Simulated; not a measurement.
# armchair WS2 nanoribbon (N = 8, bare edges): bands under strain, part 2 of 3

What gap, if any, does the armchair WS2 nanoribbon (N = 8, bare edges) have, and how does it change under strain?

DFT PBE, plane waves, PAW; relaxation of a wire's period (the session's first sound run).

So far. Step 2 (The relaxed wire): The cell's length comes to 5.476 Å with no moment.

## 3. The perfect wire

This step: DFT PBE, plane waves, PAW; bands of a perfect wire.

At the relaxed period the bands are computed along the axis; those that cross an energy going forward count the channels that a perfect wire would open there.

input.yaml reads:

```yaml
crystal:
  lattice:
    - [18.13, 0.0, 0.0]
    - [0.0, 10.14, 0.0]
    - [0.0, 0.0, 5.4757910924]
  atoms:
    - { symbol: W, position: [0.206791403, 0.5, 0.031574807] }
    - { symbol: W, position: [0.367851878, 0.5, 0.991722799] }
    - { symbol: W, position: [0.543934661, 0.5, 0.00161812] }
    - { symbol: W, position: [0.725851266, 0.5, 0.010622206] }
    - { symbol: S, position: [0.186373531, 0.656960357, 0.322550216] }
    - { symbol: S, position: [0.186373531, 0.343039643, 0.322550216] }
    - { symbol: S, position: [0.365549497, 0.65110789, 0.334502311] }
    - { symbol: S, position: [0.365549497, 0.34889211, 0.334502311] }
    - { symbol: S, position: [0.543202259, 0.655852934, 0.334179656] }
    - { symbol: S, position: [0.543202259, 0.344147066, 0.334179656] }
    - { symbol: S, position: [0.718263516, 0.661329536, 0.324332183] }
    - { symbol: S, position: [0.718263516, 0.338670464, 0.324332183] }
    - { symbol: W, position: [0.274148734, 0.5, 0.510622206] }
    - { symbol: W, position: [0.456065339, 0.5, 0.50161812] }
    - { symbol: W, position: [0.632148122, 0.5, 0.491722799] }
    - { symbol: W, position: [0.793208597, 0.5, 0.531574807] }
    - { symbol: S, position: [0.281736484, 0.661329536, 0.824332183] }
    - { symbol: S, position: [0.281736484, 0.338670464, 0.824332183] }
    - { symbol: S, position: [0.456797741, 0.655852934, 0.834179656] }
    - { symbol: S, position: [0.456797741, 0.344147066, 0.834179656] }
    - { symbol: S, position: [0.634450503, 0.65110789, 0.834502311] }
    - { symbol: S, position: [0.634450503, 0.34889211, 0.834502311] }
    - { symbol: S, position: [0.813626469, 0.656960357, 0.822550216] }
    - { symbol: S, position: [0.813626469, 0.343039643, 0.822550216] }
kpoints:
  mp_grid: { grid: [1, 1, 15] }
  band_path: { path: ["Γ", Z], npoints: 90 }
scf:
  occupations: { method: fermi_dirac, width: 0.05 }
hamiltonian:
  xc: pbe
output:
  dos: { e_range: [-5, 4] }
  write_potential: true
  write_density: true
  volumetric_format: npy
```

Command:

```console
dft run input.yaml --threads 4 --pin off --max-ram 16384MiB --backend cpu --events-out ev --progress --plain --runs-dir out
```

Numbers of over 12 decimals in the logs are rounded to 6 here.

Log:

```text
[...]
Crystal: 24 atoms, lattice volume = 1006.660 Å³
Basis set: ecut = 420 eV, 19663 PW (Γ)
Bands: 128, of which v1, the nominal top of the filled ones, is band 104 counted from 1 (103 counted from 0)
Symmetry: 4 space group operations
[...]
k-points: 8 of 15 (time reversal used)
[...]
SCF iter   1: F=—  HF=-97523.216026 eV  |F-HF|=—  |Δ(HF+E_count)|=         —  Δρ=7.44e-3  dr2=9.15e-1  ethr=1.77e-3  ⟨swp⟩=7.8  Hψ=4600  notcnv=0  defer=14
[...]
SCF iter  13: F=-97523.165524 eV  HF=-97523.165524 eV  |F-HF|=4.58e-9  |Δ(HF+E_count)|=   1.12e-8  Δρ=1.17e-6  dr2=1.25e-8  ethr=4.81e-11  ⟨swp⟩=10.2  Hψ=3489  notcnv=0
SCF 1 converged in 13 iterations: F = -97523.165524 eV  dr2 = 1.25e-8
[...]
NSCF: frozen V_eff on 91 k-points
WARN: The output density's exchange-correlation potential varies sharply where the density is thin. Do not read a vacuum level from v_tot or v_xc, or from such a field of the output density. On a cell that repeats whose density bears no net charge and no dipole along the vacuum's axis use v_es (v_loc + v_h of the components); under efield.dipole_correction with no amplitude use v_es + v_field, which holds any externa [...]
SCF converged after 13 iterations
Free energy (F): -97523.165524 eV
[...]
Internal energy: -97523.161096 eV  (E = F + TS)
E sigma→0 (E₀):  -97523.163310 eV
Entropy (-TS):   -0.004427 eV (-0.184 meV/atom)
Fermi energy:    1.921718 eV
[...]
--- Band table (eV; the first three rows and the last of 8) ---
  k-point 0: bands = [... 100 lower, 1.1341, 1.2674, 1.6067, 1.6667, 2.1207, 2.2203, 2.3948, 2.4126, ... 20 higher]
  k-point 1: bands = [... 100 lower, 1.1418, 1.2537, 1.6170, 1.6568, 2.1514, 2.2401, 2.3918, 2.4136, ... 20 higher]
  k-point 2: bands = [... 100 lower, 1.1607, 1.2168, 1.6218, 1.6296, 2.2425, 2.3146, 2.3847, 2.4151, ... 20 higher]
  k-point 7: bands = [... 100 lower, 1.1797, 1.1925, 1.5214, 1.5342, 2.3860, 2.3903, 2.7591, 2.7736, ... 20 higher]
```

Elapsed: 3.5 min, on 4 threads of Intel Xeon Platinum 8488C (Sapphire Rapids), shared host; peak memory 6.9 GiB; 14 min of CPU time.

The column dr2 measures how far the density is from self-consistency, as an energy; F and HF (Harris–Foulkes) agree once it is small.

This step gave:

| Item | Value |
| --- | --- |
| energy at zero smearing | -97523.1633 eV |
| band gap | 0.4540 eV |

Electronic bands along the path, in eV, zero at the Fermi level; v1 is the highest filled band, c1 the lowest empty one:

```
point     v4     v3     v2     v1    c1    c2    c3    c4
    Γ  -0.79  -0.65  -0.32  -0.26  0.20  0.30  0.47  0.49
    Z  -0.73  -0.73  -0.40  -0.40  0.47  0.47  0.84  0.84
```

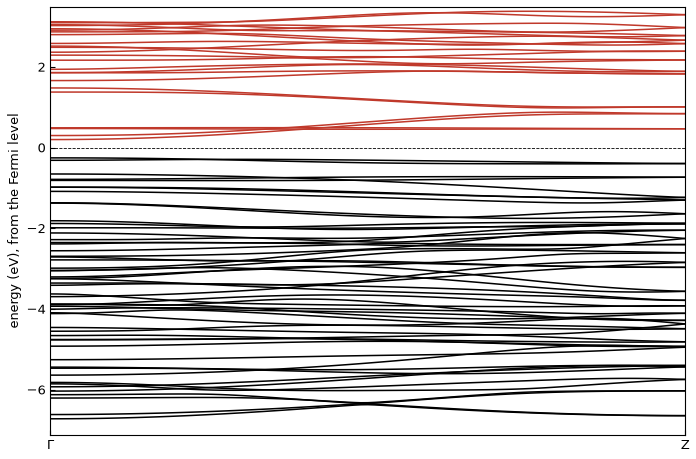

Electronic bands along the path; lines of filled and empty bands in two colours.

The gap is 0.454 eV, with spin left out.

On this path the gap is direct, 0.45 eV, with the valence top at Γ and the conduction bottom at Γ.

## 4. At a strained period, period over the relaxed period 0.96, k-mesh 1×1×12

This step: DFT PBE, plane waves, PAW; relaxation at a fixed period.

The period is set to 0.96 times the relaxed one and the atoms relax within it: strain changes bond lengths and angles, which shifts the bands against each other. Against the first PBE run of this kind, the mesh along the wire has 12 points against 15.

The cell differs from the one that the last finished run ended in (c 5.476 → 5.257 Å).

Changes to input.yaml since step 3:

```diff
@@ -4,5 +4,5 @@
     - [0.0, 10.14, 0.0]
-    - [0.0, 0.0, 5.4757910924]
+    - [0.0, 0.0, 5.2567594487]
   atoms:
-    - { symbol: W, position: [0.206791403, 0.5, 0.031574807] }
+    - { symbol: W, position: [0.206791403, 0.5, 0.031574807], spin: 0.3 }
     - { symbol: W, position: [0.367851878, 0.5, 0.991722799] }
@@ -21,3 +21,3 @@
     - { symbol: W, position: [0.632148122, 0.5, 0.491722799] }
-    - { symbol: W, position: [0.793208597, 0.5, 0.531574807] }
+    - { symbol: W, position: [0.793208597, 0.5, 0.531574807], spin: 0.3 }
     - { symbol: S, position: [0.281736484, 0.661329536, 0.824332183] }
@@ -30,4 +30,6 @@
     - { symbol: S, position: [0.813626469, 0.343039643, 0.822550216] }
+magnetization:
+  spin_polarized: true
 kpoints:
-  mp_grid: { grid: [1, 1, 15] }
+  mp_grid: { grid: [1, 1, 12] }
   band_path: { path: ["Γ", Z], npoints: 90 }
@@ -37,6 +39,6 @@
   xc: pbe
+relax:
+  max_steps: 40
+  f_tol: 0.02
 output:
-  dos: { e_range: [-5, 4] }
-  write_potential: true
-  write_density: true
-  volumetric_format: npy
+  stress: true
```

Log:

```text
Warning: output.stress: scf.convergence.dr2_threshold = 1e-7 eV (the SCF's general default) is looser than the 2.4e-9 eV advised for a printed stress (1e-10 eV for each atom of the cell: 24). What an SCF threshold leaves in a stress goes as its square root, and in the free energy as the threshold itself, and one threshold admits the most on a small cell: [figures from the program's tests cut] Every solve of this run  [...]
[...]
Crystal: 24 atoms, lattice volume = 966.393 Å³
Basis set: ecut = 420 eV, 18865 PW (Γ), exchange–correlation on 250×144×72 points (8 copies of the dense FFT grid, shifted against one another)
Bands: 129, of which v1, the nominal top of the filled ones, is band 104 counted from 1 (103 counted from 0)
Symmetry: 4 space group operations
[...]
k-points: 7 of 12 (time reversal used)
[...]
Starting moments: Σ|m| = 0.6 μB on 2 of 24 sites
[...]
SCF iter   1: F=—  HF=-97527.732721 eV  |F-HF|=—  |Δ(HF+E_count)|=         —  Δρ=1.79e-2 (↑1.79e-2 ↓1.74e-2)  dr2=1.78e1  dr2_m=1.38e-2  M=0.001 μB ∫|m|=0.435 μB  β_m=0.30  ethr=3.10e-3  ⟨swp⟩=7.0  Hψ=8055  notcnv=0  defer=6
[...]
SCF iter  14: F=-97522.513601 eV  HF=-97522.513601 eV  |F-HF|=2.10e-8  |Δ(HF+E_count)|=   7.09e-8  Δρ=9.15e-7 (↑4.90e-7 ↓9.15e-7)  dr2=2.86e-8  dr2_m=2.45e-9  M=0.000 μB ∫|m|=0.000 μB  ethr=3.66e-11  ⟨swp⟩=2.2  Hψ=3313  notcnv=0
[...]
SCF 1 converged in 14 iterations: F = -97522.513601 eV  dr2 = 2.86e-8
[...]
relax step   1: F+E_penalty+E_count = -97522.51360096 eV  Δ(F+E_penalty+E_count) = +0.000e0 eV  max|allowed force component| = 1.058e0 eV/Å  Δτ_max = 0.0000 Å  (14 SCF iters, dr2 threshold 1.00e-5 eV, accepted)
[...]
SCF iter  10: F=-97522.676376 eV  HF=-97522.676423 eV  |F-HF|=4.69e-5  |Δ(HF+E_count)|=   2.95e-5  Δρ=1.86e-5 (↑1.86e-5 ↓1.83e-5)  dr2=5.06e-5  dr2_m=7.22e-10  M=-0.000 μB ∫|m|=0.000 μB  ethr=4.56e-9  ⟨swp⟩=2.0  Hψ=5599  notcnv=0
[...]
SCF 2 converged in 10 iterations: F = -97522.676376 eV  dr2 = 5.06e-5
relax step   2: F+E_penalty+E_count = -97522.67637637 eV  Δ(F+E_penalty+E_count) = -1.628e-1 eV  max|allowed force component| = 6.131e-1 eV/Å  Δτ_max = 0.1929 Å  (10 SCF iters, dr2 threshold 7.00e-5 eV, accepted)
SCF iter   1: F=—  HF=-97522.774343 eV  |F-HF|=—  |Δ(HF+E_count)|=         —  Δρ=2.50e-3 (↑2.43e-3 ↓2.50e-3)  dr2=2.22e-1  dr2_m=1.44e-3  M=-0.000 μB ∫|m|=0.018 μB  β_m=0.30  ethr=1.61e-3  ⟨swp⟩=4.3  Hψ=3754  notcnv=0  defer=202
[...]
SCF iter  10: F=-97522.747582 eV  HF=-97522.747593 eV  |F-HF|=1.08e-5  |Δ(HF+E_count)|=   5.92e-6  Δρ=9.48e-6 (↑8.58e-6 ↓9.48e-6)  dr2=1.16e-5  dr2_m=2.86e-9  M=-0.000 μB ∫|m|=0.000 μB  ethr=7.63e-10  ⟨swp⟩=1.0  Hψ=5152  notcnv=0
[...]
SCF 3 converged in 10 iterations: F = -97522.747582 eV  dr2 = 1.16e-5
relax step   3: F+E_penalty+E_count = -97522.74758199 eV  Δ(F+E_penalty+E_count) = -7.121e-2 eV  max|allowed force component| = 1.581e-1 eV/Å  Δτ_max = 0.1000 Å  (10 SCF iters, dr2 threshold 2.35e-5 eV, accepted)
[...]
relax step   4: F+E_penalty+E_count = -97522.74996427 eV  Δ(F+E_penalty+E_count) = -2.382e-3 eV  max|allowed force component| = 1.076e-1 eV/Å  Δτ_max = 0.0043 Å  (6 SCF iters, dr2 threshold 1.66e-6 eV, accepted)
[...]
relax step   5: F+E_penalty+E_count = -97522.75129356 eV  Δ(F+E_penalty+E_count) = -1.329e-3 eV  max|allowed force component| = 2.231e-2 eV/Å  Δτ_max = 0.0066 Å  (7 SCF iters, dr2 threshold 7.70e-7 eV, accepted)
SCF iter   1: F=—  HF=-97522.751640 eV  |F-HF|=—  |Δ(HF+E_count)|=         —  Δρ=1.54e-4 (↑1.54e-4 ↓1.52e-4)  dr2=5.97e-4  dr2_m=4.56e-6  M=0.000 μB ∫|m|=0.001 μB  β_m=0.65  ethr=3.22e-6  ⟨swp⟩=2.1  Hψ=3294  notcnv=0  defer=202
[...]
SCF iter   9: F=-97522.751502 eV  HF=-97522.751502 eV  |F-HF|=6.85e-9  |Δ(HF+E_count)|=   3.96e-9  Δρ=3.13e-7 (↑3.02e-7 ↓3.13e-7)  dr2=9.74e-9  dr2_m=5.40e-12  M=0.000 μB ∫|m|=0.000 μB  ethr=1.18e-11  ⟨swp⟩=2.0  Hψ=5000  notcnv=0
[...]
SCF 6 converged in 9 iterations: F = -97522.751502 eV  dr2 = 9.74e-9
relax step   6: F+E_penalty+E_count = -97522.75150189 eV  Δ(F+E_penalty+E_count) = -2.083e-4 eV  max|allowed force component| = 1.388e-2 eV/Å  Δτ_max = 0.0056 Å  (9 SCF iters, accepted)
[...]
the band table was solved once a step of the walk had ended and its energy, with any forces and stress, was formed, with the checks that follow a solve (9442 applications of the Hamiltonian). They found nothing against the state; the energy, forces and stress were not computed again (output.eigenvalues in the input reference)
[...]
SCF converged after 9 iterations
Magnetization: 0.0000 μB (104.0000 up, 104.0000 down)
Absolute magnetization: 0.0000 μB (∫|ρ↑−ρ↓|, with the PAW one-centre terms)
[...]
Per-site moments (μB) at R_I (Å): [(8.866832952312288e-7, 0.944261), (-1.4462729299035935e-7, 0.985095), (2.2175370939046947e-8, 0.982625), (-7.66351530742121e-7, 0.973287), (-8.196146138415375e-8, 0.944261), (-8.19614613965804e-8, 0.944261), (5.770784692013459e-8, 0.985095), (5.77078468761738e-8, 0.985095), (-1.1758326377401196e-8, 0.982625), (-1.1758326402334254e-8, 0.982625), (-2.5282106993611107e-8, 0.973287), (- [...]
Free energy (F): -97522.751502 eV
[...]
Internal energy: -97522.746396 eV  (E = F + TS)
E sigma→0 (E₀):  -97522.748949 eV
Entropy (-TS):   -0.005106 eV (-0.213 meV/atom)
Fermi energy:    2.221619 eV
[...]
--- Forces (eV/Å), atoms counted from 1 ---
  atom   1  W      0.00748246     0.00000000     0.00435010
  atom   2  W     -0.00056430     0.00000000    -0.01388054
  atom   3  W     -0.00378072     0.00000000     0.00411913
  atom   4  W      0.00051150     0.00000000     0.01016344
  atom   5  S     -0.00573024    -0.00075362    -0.00195420
  atom   6  S     -0.00573024     0.00075362    -0.00195420
  atom   7  S      0.00213854     0.00140750    -0.00747637
  atom   8  S      0.00213854    -0.00140750    -0.00747637
  atom   9  S      0.00796940    -0.00027098     0.00446328
  atom  10  S      0.00796940     0.00027098     0.00446328
  atom  11  S     -0.00297195    -0.00218440     0.00258848
  atom  12  S     -0.00297195     0.00218440     0.00258848
  atom  13  W     -0.00051150     0.00000000     0.01016344
  atom  14  W      0.00378072     0.00000000     0.00411913
  atom  15  W      0.00056430     0.00000000    -0.01388054
  atom  16  W     -0.00748246     0.00000000     0.00435010
  atom  17  S      0.00297195    -0.00218440     0.00258848
  atom  18  S      0.00297195     0.00218440     0.00258848
  atom  19  S     -0.00796940    -0.00027098     0.00446328
  atom  20  S     -0.00796940     0.00027098     0.00446328
  atom  21  S     -0.00213854     0.00140750    -0.00747637
  atom  22  S     -0.00213854    -0.00140750    -0.00747637
  atom  23  S      0.00573024    -0.00075362    -0.00195420
  atom  24  S      0.00573024     0.00075362    -0.00195420
  max |Σ_I F_I| component: 1.10e-5 eV/Å
--- Stress (GPa, compression-positive) ---
       -0.008870       0.000000       0.000000
        0.000000       0.038048       0.000000
        0.000000       0.000000       3.347213
  P = ⅓ Tr σ = 1.1255 GPa (11.255 kbar)
--- Band table (eV; the first three rows and the last of 14) ---
  k-point 0 ↑: bands = [... 100 lower, 1.5340, 1.5377, 1.9840, 1.9852, 2.4051, 2.4772, 2.6968, 2.7439, ... 21 higher]
  k-point 1 ↑: bands = [... 100 lower, 1.5287, 1.5461, 1.9592, 1.9783, 2.4666, 2.5296, 2.6916, 2.7420, ... 21 higher]
  k-point 2 ↑: bands = [... 100 lower, 1.5178, 1.5628, 1.8694, 1.9274, 2.6416, 2.6830, 2.7003, 2.7365, ... 21 higher]
  k-point 6 ↓: bands = [... 100 lower, 1.5348, 1.5348, 1.6523, 1.6523, 2.7151, 2.7151, 3.0855, 3.0855, ... 21 higher]
--- Relaxed structure (6 steps of the walk, 6 accepted, 0 SCFs on fresh bases) ---
  F+E_penalty+E_count = -97522.75150189 eV   max|allowed force component| = 1.388e-2 eV/Å
  atoms:
    - { symbol: W, position: [0.202101, 0.5, 0.021655] }
    - { symbol: W, position: [0.366488, 0.5, 0.990907] }
    - { symbol: W, position: [0.544543, 0.5, -0.00193941] }
    - { symbol: W, position: [0.727953, 0.5, 0.00769352] }
    - { symbol: S, position: [0.181096, 0.656889, 0.326276] }
    - { symbol: S, position: [0.181096, 0.343111, 0.326276] }
    - { symbol: S, position: [0.364234, 0.653252, 0.335775] }
    - { symbol: S, position: [0.364234, 0.346748, 0.335775] }
    - { symbol: S, position: [0.543904, 0.657184, 0.334831] }
    - { symbol: S, position: [0.543904, 0.342816, 0.334831] }
    - { symbol: S, position: [0.720207, 0.662792, 0.327294] }
    - { symbol: S, position: [0.720207, 0.337208, 0.327294] }
    - { symbol: W, position: [0.272047, 0.5, 0.507694] }
    - { symbol: W, position: [0.455457, 0.5, 0.498061] }
    - { symbol: W, position: [0.633512, 0.5, 0.490907] }
    - { symbol: W, position: [0.797899, 0.5, 0.521655] }
    - { symbol: S, position: [0.279793, 0.662792, 0.827294] }
    - { symbol: S, position: [0.279793, 0.337208, 0.827294] }
    - { symbol: S, position: [0.456096, 0.657184, 0.834831] }
    - { symbol: S, position: [0.456096, 0.342816, 0.834831] }
    - { symbol: S, position: [0.635766, 0.653252, 0.835775] }
    - { symbol: S, position: [0.635766, 0.346748, 0.835775] }
    - { symbol: S, position: [0.818904, 0.656889, 0.826276] }
    - { symbol: S, position: [0.818904, 0.343111, 0.826276] }
```

Wall time 8.6 min (4 threads); peak memory 10 GiB.

Relaxation path:

```
step  energy less that of the first step (eV)  largest force component (eV/Å)
   1                                   0.0000                          1.0581
   2                                  -0.1628                          0.6131
   3                                  -0.2340                          0.1581
   4                                  -0.2364                          0.1076
   5                                  -0.2377                          0.0223
   6                                  -0.2379                          0.0139
```

Forces are held to the 4 operations that the run works with; a distortion that breaks them can't arise in this run.

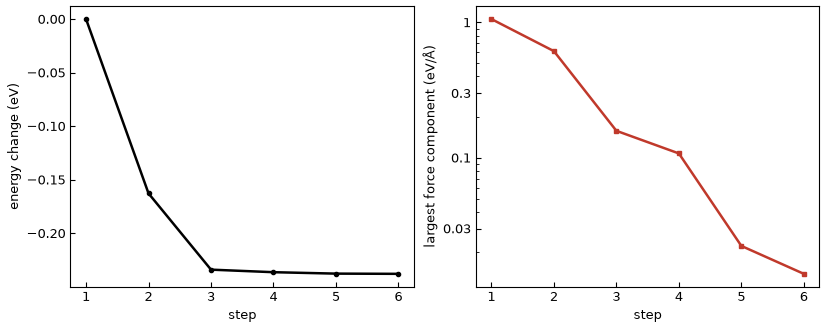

Energy and largest force along the relaxation.

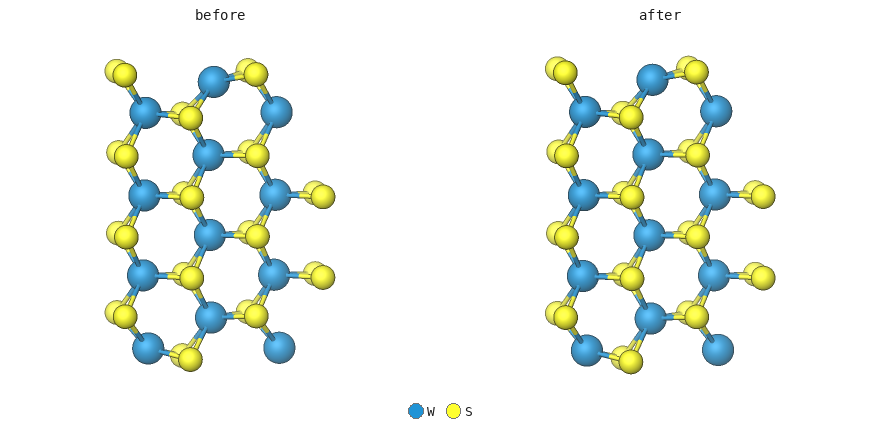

Before and after, at one scale.

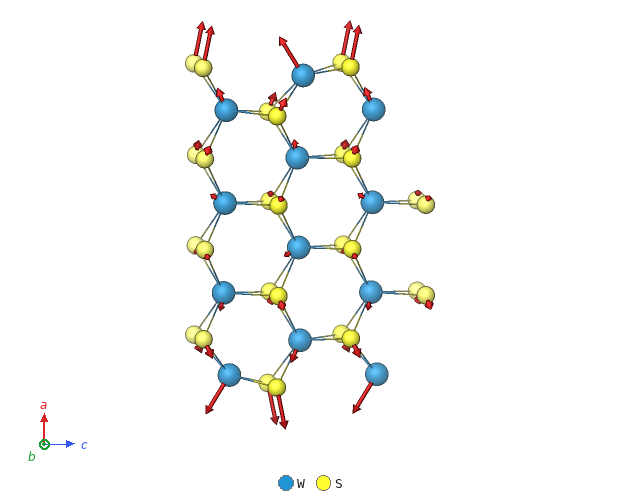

Displacements in the relaxation, exaggerated; the longest in the cell stands for 0.10 Å. Some periodic images of atoms are drawn too.

The atoms that moved most (Å):

```
atom      dx      dy      dz  length
 W16   0.085   0.000  -0.052   0.100
  W1  -0.085   0.000  -0.052   0.100
  S6  -0.096   0.001   0.020   0.098
  S5  -0.096  -0.001   0.020   0.098
 S24   0.096   0.001   0.020   0.098
 S23   0.096  -0.001   0.020   0.098
 S17  -0.035   0.015   0.016   0.041
 S11   0.035   0.015   0.016   0.041
```

The relaxed structure:

```xyz
24
Lattice="18.1300 0.0000 0.0000 0.0000 10.1400 0.0000 0.0000 0.0000 5.2568" Properties=species:S:1:pos:R:3
W     3.6641    5.0700    0.1138
W     6.6444    5.0700    5.2090
W     9.8726    5.0700   -0.0102
W    13.1978    5.0700    0.0404
S     3.2833    6.6609    1.7152
S     3.2833    3.4791    1.7152
S     6.6036    6.6240    1.7651
S     6.6036    3.5160    1.7651
S     9.8610    6.6638    1.7601
S     9.8610    3.4762    1.7601
S    13.0574    6.7207    1.7205
S    13.0574    3.4193    1.7205
W     4.9322    5.0700    2.6688
W     8.2574    5.0700    2.6182
W    11.4856    5.0700    2.5806
W    14.4659    5.0700    2.7422
S     5.0726    6.7207    4.3489
S     5.0726    3.4193    4.3489
S     8.2690    6.6638    4.3885
S     8.2690    3.4762    4.3885
S    11.5264    6.6240    4.3935
S    11.5264    3.5160    4.3935
S    14.8467    6.6609    4.3435
S    14.8467    3.4791    4.3435
```

Numbers from this step:

| Property | Result |
| --- | --- |
| energy at zero smearing | -97522.7489 eV |
| band gap | 0.42 eV |

The gap is 0.42 eV, against 0.454 eV under PBE at the relaxed period, with no moment.

(Continued in part 3 of 3.)

[Logs are printed without paths, hosts, clocks, repeated set-up lines and the standing remarks that a program may print on its own settings, such as how far it seeks lower states.]

[Hosts, paths, dates, database ids (printed as entryN), source tags and the programs' standing remarks are cut or masked in the printed files.]
